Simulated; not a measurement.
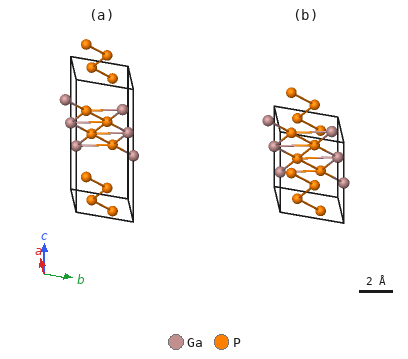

The structure of solid GaP4 (a generated structure, set up in P6/mmm) (coarse preliminary run) before (left) and after (right) a relaxation, at one scale.

A ball-and-stick model of the cell of the calculation, repeated 2 × 1 × 1 with one cell outlined, seen from a free direction.

All numbers below come from DFT PBE, scalar-relativistic, plane waves, PAW. Settings: plane-wave cutoff 420 eV; k-point mesh 6 × 6 × 2; occupations gaussian; smearing width 0.1 eV; no spin polarisation; cell and atoms relaxed; force threshold 0.04 eV/Å; at most 70 steps.

Question: What changed between the two?

Answer: After 10 accepted moves (11 points after the start) the energy has fallen by 573 meV per atom. All forces vanish by symmetry, so only the cell relaxes. Pressure: 13.27 GPa at the start and 0.21 GPa at the end. At 1 point the geometry stayed and the basis and grid were re-selected for the new cell (energy shift of 2.1 meV per atom at most each time). No atom moves by more than 0.005 Å relative to the cell. The drawn cell changes as follows: a = b 3.949 → 4.394 Å (+11.3 %), c 8.904 → 5.399 Å (−39.4 %); the volume changes by −24.9 %. Among the contacts that change: P–P 4.452 → 2.699 Å, Ga–P 2.280 → 2.537 Å, P–P 2.280 → 2.537 Å. The space group stays P6/mmm (No. 191).

Limits of the set-up: without a dispersion correction the spacing of layers or molecules that only dispersion holds together is unreliable.

A run of the PBE cell relaxation behind this (5 atoms in its input) took 40 s (wall time) on one thread of Arm Neoverse V1, with a peak memory of 0.37 GiB. Launch command: `dft run input.yaml --threads 1 --pin off --max-ram 2560MiB --backend cpu --events-out ev --progress --plain --runs-dir out`. The host was shared, and the program was a development build.
